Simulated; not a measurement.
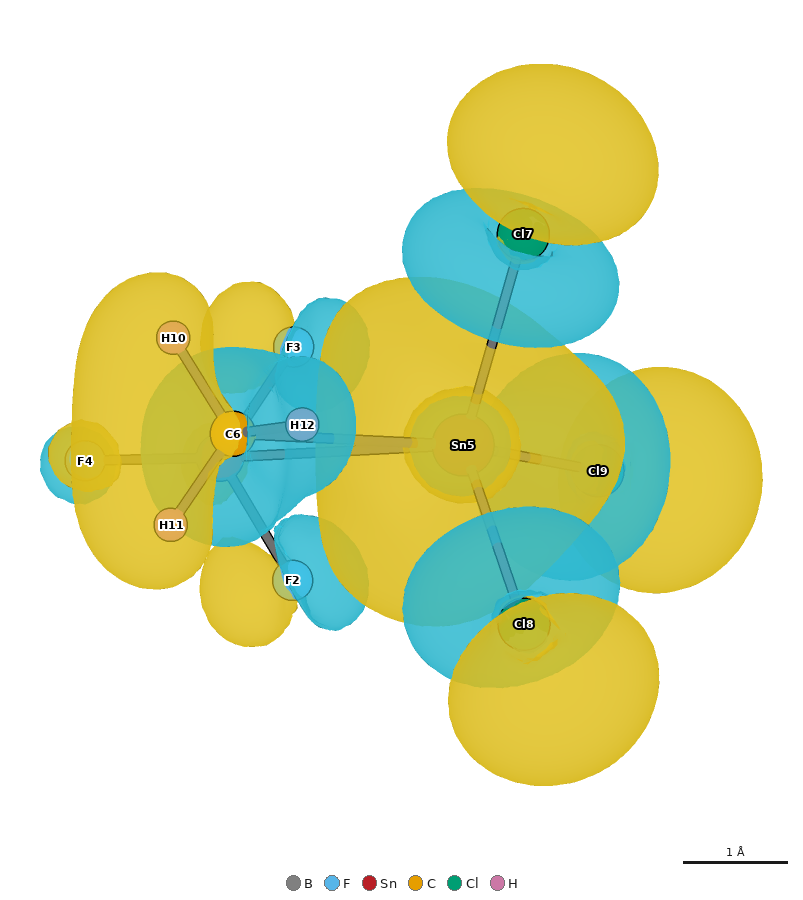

Figure 1: CH3BCl3F3Sn. The LUMO at ±0.06 Å⁻³ᐟ² (yellow and cyan are the two phases), seen from one side.

A transition-state structure; geometry: PBE0-D4/def2-TZVP; core potentials replace the inner electrons of Sn.

Method: RKS PBE0-D4/def2-TZVPP.

```xyz
12

B     0.0949   -1.3662   -0.0206
F     1.2454   -1.0957    0.7476
F     0.4245   -1.1134   -1.3698
F    -0.4637   -2.5542    0.2045
Sn    0.8006    1.0366   -0.3270
C    -1.1261   -0.1375    0.4410
Cl   -0.3869    2.1991   -1.9159
Cl    0.9906    2.2504    1.6173
Cl    2.9252    0.8544   -1.1466
H    -1.9045   -0.4989   -0.2337
H    -1.2461   -0.5070    1.4622
H    -1.3539    0.9325    0.5410
```

> Where does this orbital lie, and at what energy?

It lies mainly on Sn5 (about 35 %), Cl9 (about 15 %), Cl7 (about 15 %), Cl8 (about 15 %) and C6 (about 10 %). Its energy is −3.65 eV.

The PBE0-D4/def2-TZVPP run behind this (12 atoms in its input) took 4 s on one NVIDIA H100 GPU, with 4 threads of AMD EPYC 7R13. The host and GPU were shared with other jobs. The program was a development build.
